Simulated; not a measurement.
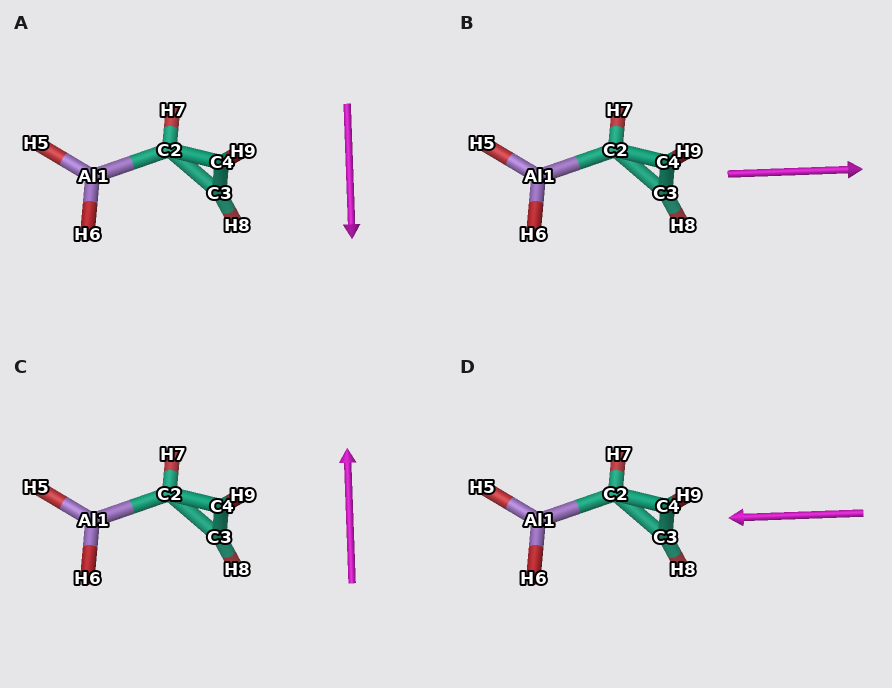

The same molecule four times, each with an arrow. The geometry was computed by an optimisation with PBE0-D4/def2-TZVP. No frequency run is at hand to confirm it as a minimum. Method: RKS PBE0-D4/def2-TZVP.

> Which arrow points along the dipole moment, from the negative to the positive end?

B. The dipole moment is 1.36 D; it points from the side of H5 to the side of H8, H9 (the outermost atoms at the two ends).

Timing: the PBE0-D4/def2-TZVP relaxation behind this (9 atoms in its input) took 10 s on 2 threads of AMD EPYC 9R45. The host was shared, and the program was a development build.
